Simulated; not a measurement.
The Lowdin charge (valence less population) computed for WSe2, the end x = 1 of the monolayer 2H WS2-WSe2 line.

Computed with an electronic-structure code: Kohn-Sham DFT, PBE, PAW (set soft_2, large core), plane waves. Settings: cutoff 420 eV, 1×1×1 k-mesh, Fermi-Dirac occupations, smearing width 0.025 eV, threads 9, repeats 1×1×1, PAW set soft 2. One k-point samples the zone, so gaps and level spacings can miss the band edges. The program's warnings: datasets by core. The host structure and its lattice constant were typed by rule, without a check against the phase diagram. Only the Γ point is sampled in the main run, in a cell whose shortest periodic width is 14 Å. No spin–orbit coupling is included, so levels derived from the heavy atoms are approximate.

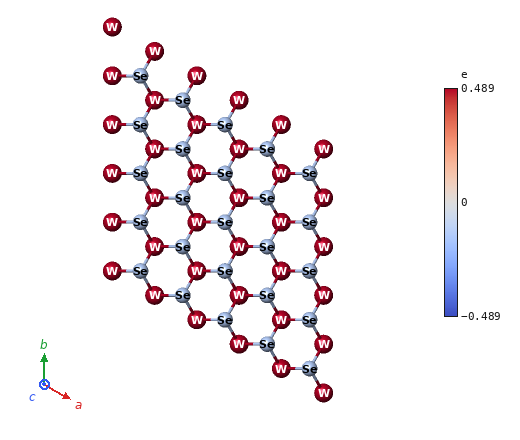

Atoms coloured by Lowdin charge (valence less population). Bonds to atoms that aren't drawn are left out. Some periodic images of atoms are drawn too.

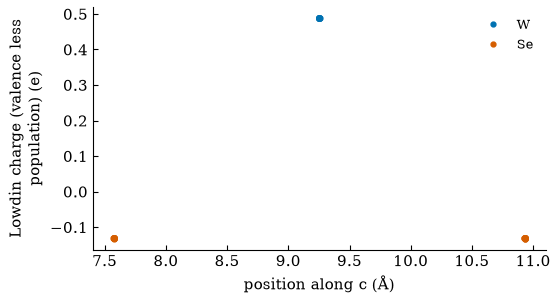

Lowdin charge (valence less population) along the cell.

Question: Read off the main features.

Electrons move towards the most electronegative element, Se, which turns negative. Symmetry leaves 2 kinds of site among the 75 atoms, and equivalent atoms carry values of equal size. Of the Lowdin charge (valence less population) by atom, the largest in size is 0.489 e, on W1; means by element: W 0.488, Se -0.132.

Wall times in the study that this comes from, which may hold more runs than are used here (WSe2, 75 atoms), all on 1 × NVIDIA H100 80GB HBM3 with 9 threads of AMD EPYC 7R13 (Zen 3), shared host:

| run | level | k-mesh | cutoff | wall time |
| --- | --- | --- | --- | --- |
| SCF | PBE | 1×1×1 | 420 eV | 5.2 s |
| relaxation of atoms | PBE | 1×1×1 | 420 eV | 8.5 s |
| SCF and DOS | PBE | 1×1×1 | 420 eV | 7.8 s |
| SCF and DOS | PBE | 2×2×1 | 420 eV | 13 s |
| SCF and DOS | HSE06 | 1×1×1 | 420 eV | 23 s |
| SCF and DOS | r2SCAN | 1×1×1 | 500 eV | 9.3 s |
| SCF and DOS | PBEsol | 1×1×1 | 420 eV | 3.7 s |

[Hosts, paths, dates, database ids (printed as entryN), source tags and the programs' standing remarks are cut or masked in the printed files.]
